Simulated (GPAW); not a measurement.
# ZnFe₃C: crystal density minus free atoms

ZnFe₃C (space group Pm3̄m, No. 221); a = 3.784 Å. Plotted is the PBE density from GPAW (a 550 eV cutoff and 6 × 6 × 6 k-points) minus the superposed densities of free spherical atoms, in a plane that holds the shortest Fe–C distance. The cell and the atoms were relaxed with PBE first. The run is spin-polarised and started ferromagnetic. Red marks more electrons than in the free atoms, blue fewer; grey discs hide the 0.65 Å about each nucleus in or near the plane.

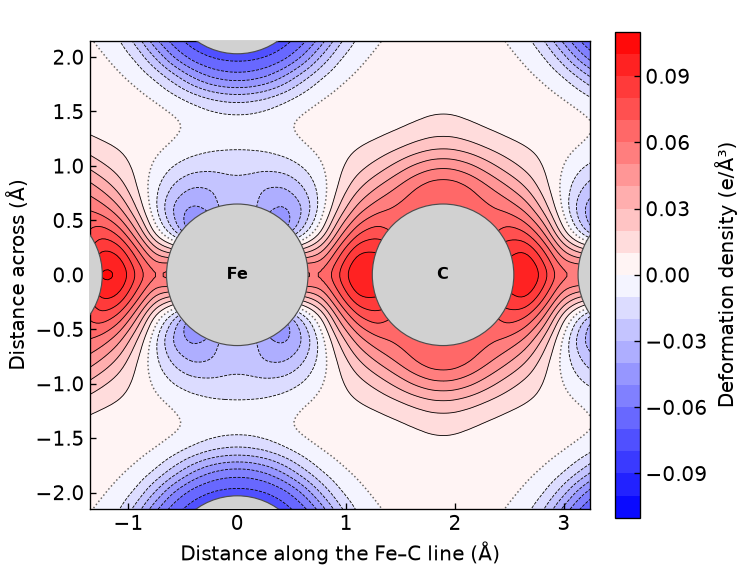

Fe and C are 1.89 Å apart. Along the line between them the deformation density peaks 0.72 Å from C, at 0.109 e/Å³; halfway it is 0.085 e/Å³. Such a ridge between two nuclei is what a covalent bond looks like: electrons are shared there. Summed over the region nearest to each atom, the charges are C −0.37 e, Fe +0.02 e and Zn +0.32 e (positive: electrons lost). Charges counted in this way are much smaller than oxidation numbers. In the whole cell, more than half an ångström from the nuclei, the deformation density runs from −0.085 to 0.240 e/Å³. Whether ZnFe₃C takes this structure at room conditions isn't tested here.

Unless a measurement is named, the values are calculated.

Run time: 18 s on 4 MPI ranks of Intel Xeon Platinum 8581C at 2.30GHz (Emerald Rapids), shared host (GPAW, SCF and density, PBE, spin-polarised, ZnFe3C, 5 atoms, k-mesh 6×6×6, cutoff 550 eV).
